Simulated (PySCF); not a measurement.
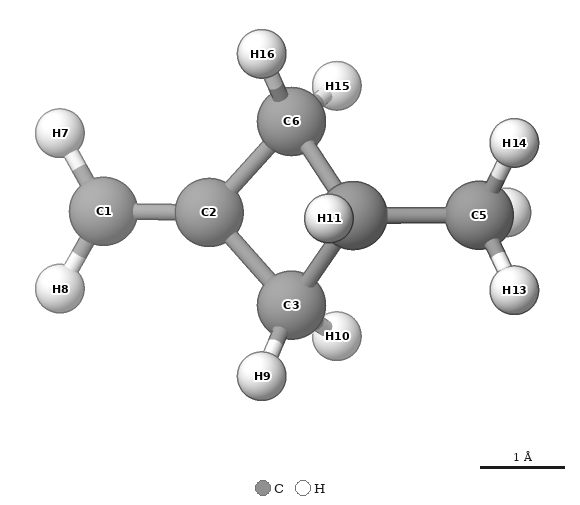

Starting structure of C₆H₁₀. A ball-and-stick model, seen at a tilt.

The start comes from MMFF94s.

All numbers below come from PySCF, PBE0-D3(BJ)/def2-SVP geometry optimisation, gas phase.

```xyz
16

C     2.5784    0.2055    0.1978
C     1.2507    0.0700    0.2028
C     0.2008    0.0967   -0.8891
C    -0.7812    0.3890    0.2764
C    -2.1226   -0.3195    0.2099
C     0.2371   -0.1777    1.3013
H     3.1419    0.1454    1.1223
H     3.1112    0.3776   -0.7308
H     0.2689    0.8992   -1.6297
H     0.0421   -0.8539   -1.4098
H    -0.9414    1.4701    0.4146
H    -2.0016   -1.3990    0.0726
H    -2.7188    0.0637   -0.6245
H    -2.6897   -0.1565    1.1320
H     0.0916   -1.2281    1.5762
H     0.3326    0.4175    2.2143
```

### Where does the relaxation end?

Over 6 geometry steps the energy falls by 0.163 eV. The largest moves after the best rigid fit, 0.10 Å, are those of H9 and H16. By element the largest moves are H 0.10 Å, C 0.09 Å. Near-neighbour distances that change, for instance: C1–H7 1.084 → 1.094 Å, C3–H10 1.095 → 1.104 Å, C3–H9 1.094 → 1.101 Å, C1–C2 1.335 → 1.330 Å. Among the angles between lasting bonds that change: C2–C6–C4 84.3° → 88.3°, C4–C6–H16 114.2° → 118.0°, C2–C6–H15 115.3° → 112.2°. The run took of the order of 30 core-seconds on a shared host.

Step by step:

```tsv
step	E − E(0), eV
0	0.0000
1	-0.1351
2	-0.1593
3	-0.1614
4	-0.1621
5	-0.1625
6	-0.1629
```

Final geometry:

```xyz
16

C     2.5984    0.1344    0.1880
C     1.2718    0.0422    0.1991
C     0.2018    0.1794   -0.8600
C    -0.8326    0.3914    0.2773
C    -2.1412   -0.3627    0.2050
C     0.2370   -0.0903    1.2931
H     3.1775    0.0604    1.1129
H     3.1496    0.2920   -0.7437
H     0.3249    0.9823   -1.6036
H     0.0260   -0.7675   -1.4006
H    -1.0209    1.4685    0.4154
H    -1.9637   -1.4419    0.0666
H    -2.7608   -0.0147   -0.6369
H    -2.7299   -0.2359    1.1276
H     0.0748   -1.1421    1.5882
H     0.3872    0.5044    2.2077
```

After the run, drawn alike:

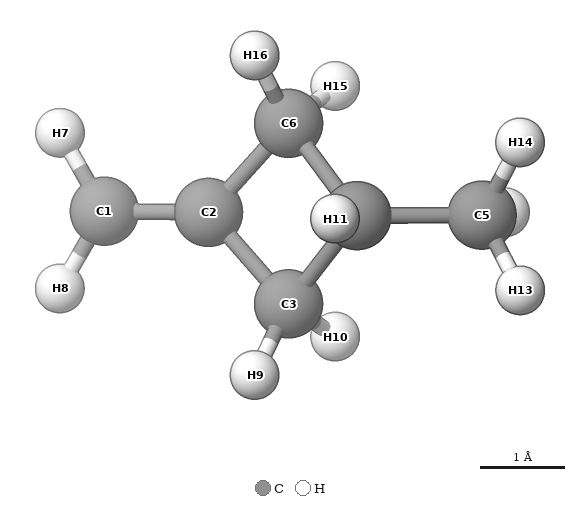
